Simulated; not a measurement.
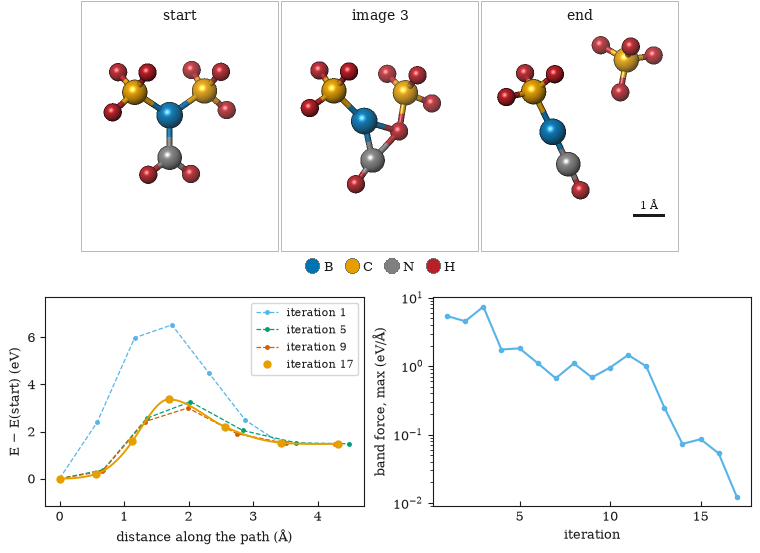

A search for the minimum-energy path of C₂H₈BN by the nudged elastic band. Images are numbered from 0 (start) to 6 (end). The plot follows the band through its iterations. The picture is a ball-and-stick view, seen at a tilt.

All numbers below come from an electronic-structure code, RKS PBE0-D4/def2-SVP.

Input
```yaml
crystal:
  periodic: [false, false, false]
  atoms:
    - {symbol: B, position_ang: [0.100359, -0.118633, -0.109517]}
    - {symbol: C, position_ang: [0.851677, 0.833948, 0.899192]}
    - {symbol: N, position_ang: [0.838496, -0.986968, -0.919321]}
    - {symbol: H, position_ang: [1.842645, -1.038727, -0.898165]}
    - {symbol: C, position_ang: [-1.473730, -0.102642, -0.216265]}
    - {symbol: H, position_ang: [1.940947, 0.740609, 0.877445]}
    - {symbol: H, position_ang: [0.603021, 1.881764, 0.699347]}
    - {symbol: H, position_ang: [0.521979, 0.642988, 1.926276]}
    - {symbol: H, position_ang: [0.415060, -1.616645, -1.579404]}
    - {symbol: H, position_ang: [-1.828683, 0.893960, -0.500580]}
    - {symbol: H, position_ang: [-1.930157, -0.312036, 0.757141]}
    - {symbol: H, position_ang: [-1.881612, -0.817718, -0.936051]}
basis:
  gaussian: {orbitals: def2-SVP}
hamiltonian: {xc: pbe0, dispersion: d4}
neb:
  images: 5
  climbing: true
  max_iterations: 40
  initial_path: idpp
  final_atoms:
    - {symbol: B, position_ang: [-0.633710, -1.044513, -1.085983]}
    - {symbol: C, position_ang: [1.443361, 1.065470, 1.170350]}
    - {symbol: N, position_ang: [0.271353, -1.678408, -1.643926]}
    - {symbol: H, position_ang: [1.532218, 0.292224, 0.407666]}
    - {symbol: C, position_ang: [-1.749379, -0.255077, -0.390305]}
    - {symbol: H, position_ang: [2.435500, 1.349523, 1.520260]}
    - {symbol: H, position_ang: [0.946262, 1.939076, 0.748600]}
    - {symbol: H, position_ang: [0.860472, 0.685550, 2.009436]}
    - {symbol: H, position_ang: [0.986816, -2.191892, -2.097143]}
    - {symbol: H, position_ang: [-1.635880, 0.816116, -0.569715]}
    - {symbol: H, position_ang: [-1.725250, -0.419459, 0.689007]}
    - {symbol: H, position_ang: [-2.731765, -0.558710, -0.758146]}
```

Run as
```bash
dft run in.yaml --threads 4 --pin off --events-out ev --progress --plain --max-ram 9574MiB
```

**How did the profile develop, and is the result final?**

The run is converged, with reservations. The band converged in 17 iterations. The largest component of the band force went from 5.4 to 0.012 eV/Å. The climbing image converged on the top of the path. The largest force component is 0.28 eV/Å at the start and 0.32 eV/Å at the end; unless such forces sit on atoms held in place, that end is no minimum, and the barrier measured from it can be far off. The first iteration put the highest image at 6.53 eV. Forward barrier 3.37 eV, backward barrier 1.89 eV, with image 3 at the top; the reaction energy is +1.48 eV.

Run time: the run behind this (12 atoms in its input) needed 1.9 min (wall time) on 4 threads of Arm Neoverse V1. The host was shared, so the time is rough. The program was a development build.
